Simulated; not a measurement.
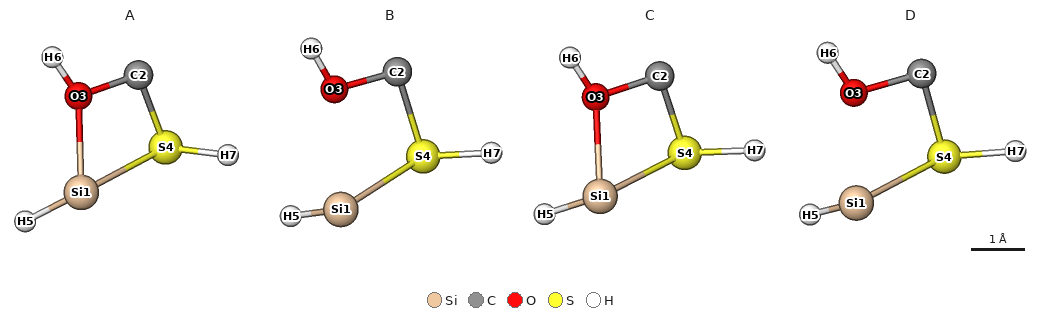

4 geometries from one relaxation of CH3OSSi (charge +1), in shuffled order. A ball-and-stick model, seen at a tilt.

It is one of the separated reactants of a reaction.

The calculation used RKS PBE-D4/def2-SVP. Settings: force threshold 0.03 eV/Å; at most 250 steps.

> Order the frames from highest to lowest energy.

A, C, D, B. They are steps 0, 1, 3, 9, at +1.044 eV, +0.372 eV, +0.077 eV relative to the last. The atom that moves furthest after the best rigid fit is Si1 (0.37 Å). By element the largest moves are Si 0.37 Å, H 0.20 Å, S 0.19 Å, O 0.15 Å, C 0.07 Å. Near-neighbour distances that change, for instance: Si1–O3 1.836 → 2.312 Å, Si1–C2 2.582 → 2.953 Å, C2–S4 1.675 → 1.847 Å, Si1–S4 2.383 → 2.485 Å. Bond angles that change, for instance: S4–Si1–H5 102.9° → 84.4°, Si1–S4–H7 103.5° → 113.1°, Si1–S4–C2 76.9° → 84.6°. The energy falls by 1.044 eV in 9 geometry steps. The largest force component goes from 4.1 to 0.019 eV/Å. Cost: 11 s on 2 threads of AMD EPYC 7R13, on a shared host.
